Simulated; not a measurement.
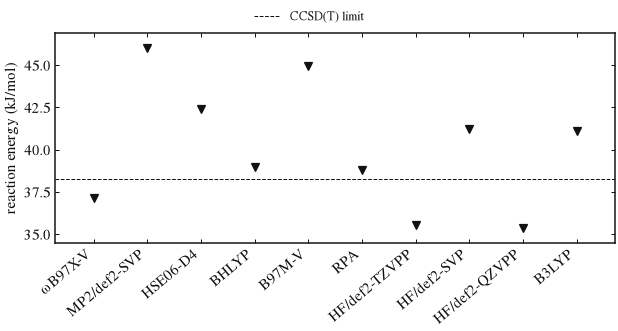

Electronic reaction energy of CH₄BFSe (CB(F)[SeH]) + SiSbH₄Cl ([SiH3][SbH][Cl]) → CH₄BClFSb (C[B](F)[SbH][Cl]) + SiH₄Se ([SiH3][SeH]) (SMILES in brackets) at several levels (functionals in def2-TZVPP unless a basis is named), isolated molecules at PBE0-D4 triple-zeta geometries, minima by their frequencies, no zero-point or thermal terms. The line is frozen-core CCSD(T) at the basis limit (MP2 extrapolated from triple and quadruple zeta, plus CCSD(T) less MP2 in a smaller set). RPA holds a correlation term that converges slowly with the basis, so part of the distance to the limit is basis error. No dispersion term is added to BHLYP and B3LYP. The distance of MP2/def2-SVP and HF/def2-SVP to the limit includes basis error. Core potentials past Kr.

Which level comes closest to the line (CCSD(T) limit), and which misses most?

Closest RPA (38.8 kJ/mol), against 38.2 kJ/mol; farthest MP2/def2-SVP (46.0 kJ/mol).

Give the values.

```tsv
level	kJ/mol	less CCSD(T) limit
ωB97X-V	37.1	−1.1
MP2/def2-SVP	46.0	7.8
HSE06-D4	42.4	4.1
BHLYP	39.0	0.7
B97M-V	44.9	6.7
RPA	38.8	0.6
HF/def2-TZVPP	35.5	−2.7
HF/def2-SVP	41.2	3.0
HF/def2-QZVPP	35.3	−2.9
B3LYP	41.1	2.9
CCSD(T) limit	38.2	0.0
```

Known limits of this run: no scalar relativity up to krypton; outer-core shells are correlated without core-valence functions, which makes the correlated values less sure; spin-orbit coupling is left out, and with Sb it can shift these values; one conformer of each flexible molecule.
